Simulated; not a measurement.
# CH4BFO: what the fields show

Input

```
crystal:
  periodic: [false, false, false]
  atoms:
    - { symbol: B, position_ang: [0.0, 0.0, 0.0] }
    - { symbol: C, position_ang: [0.0, 0.0, 1.6] }
    - { symbol: H, position_ang: [-0.9996, -0.3092, 1.9705] }
    - { symbol: H, position_ang: [0.7676, -0.7111, 1.9705] }
    - { symbol: H, position_ang: [0.232, 1.0203, 1.9705] }
    - { symbol: O, position_ang: [1.2211, 0.0, -0.705] }
    - { symbol: H, position_ang: [1.5209, -0.9519, -0.8599] }
    - { symbol: F, position_ang: [-1.1431, 0.0, -0.66] }
basis:
  gaussian: { orbitals: def2-SVP }
hamiltonian:
  xc: pbe0
relax:
  f_tol: 0.02
  max_steps: 40
output:
  orbitals: {}
```

Command:

```sh
dft run input.yaml --threads 1 --pin off --max-ram 2048MiB --backend cpu --events-out ev --progress --plain --runs-dir out
```

The fields are those of the run's last geometry, not of the input's.

Theory: RKS PBE0/def2-SVP.

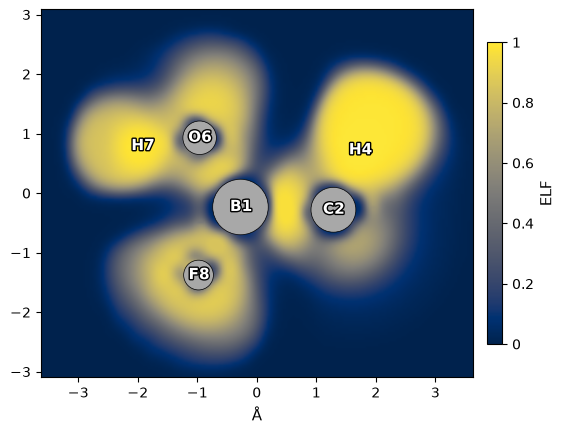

Figure 1. Electron localisation function on the plane of atoms O6, B1 and F8. Grey discs cover the atomic cores.

Interpret the plot.

The section cuts through B, C, H, O and F sites. B–F (1.34 Å): the ELF peaks at about 0.85 between the atoms: a shared but strongly polarised pair. B–O (1.35 Å): the ELF peaks at about 0.90 between the atoms, as expected for a short, strongly polar bond. C–B (1.56 Å): the ELF peaks at about 1 between the atoms: a shared electron pair. O–H (0.96 Å): the ELF climbs to about 1 towards the hydrogen, as it does in any bond to H (a covalent bond by its length). C–H (1.10 Å): the ELF climbs to about 1 towards the hydrogen; a covalent bond by its length. The ELF also peaks beside F8 and O6, away from the bonds: lone-pair regions.

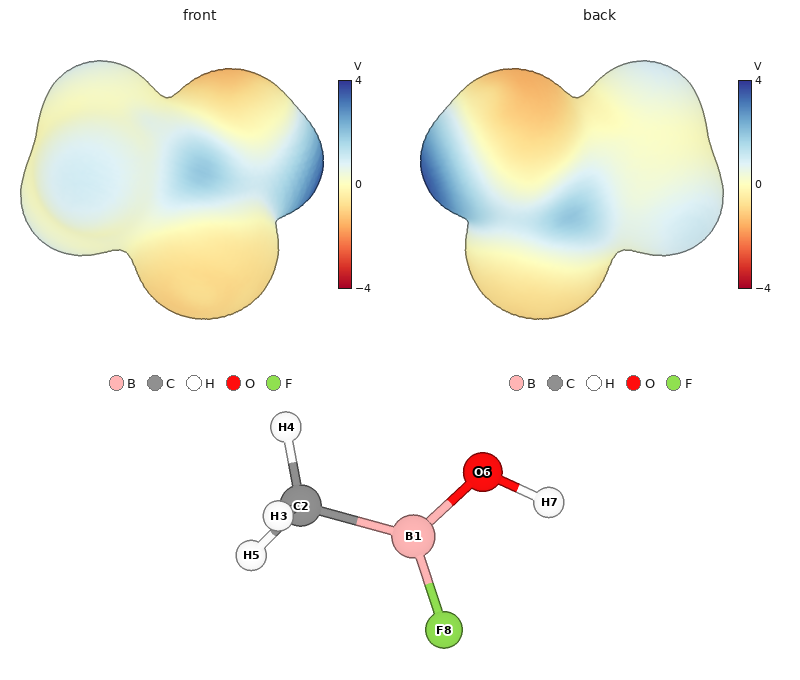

Figure 2. The electrostatic potential painted on the density surface at 0.004 e/bohr³, seen from the front and from behind; red is negative and blue positive. The bare structure is drawn below in the same view.

Describe the electrostatic potential map.

The most negative region (about −1.4 V) lies over O6, the most positive (about +3.4 V) over H7. O6 is a likely acceptor of a hydrogen bond.

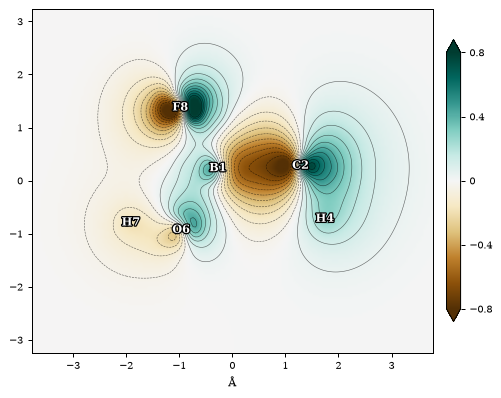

Figure 3. The HOMO on the plane of atoms C2, B1 and F8 (values in Å⁻³ᐟ²; the overall sign is arbitrary).

Describe this orbital and give its energy.

By Hirshfeld shares it lies mainly on C2 (about 40 %), B1 (about 20 %) and F8 (about 20 %). Its energy is −9.73 eV.

Run time: the PBE0/def2-SVP relaxation behind this (8 atoms in its input) needed 43 s on one thread of Arm Neoverse V2, with a peak memory of 0.14 GiB. The host was shared with other jobs. The program was a development build.
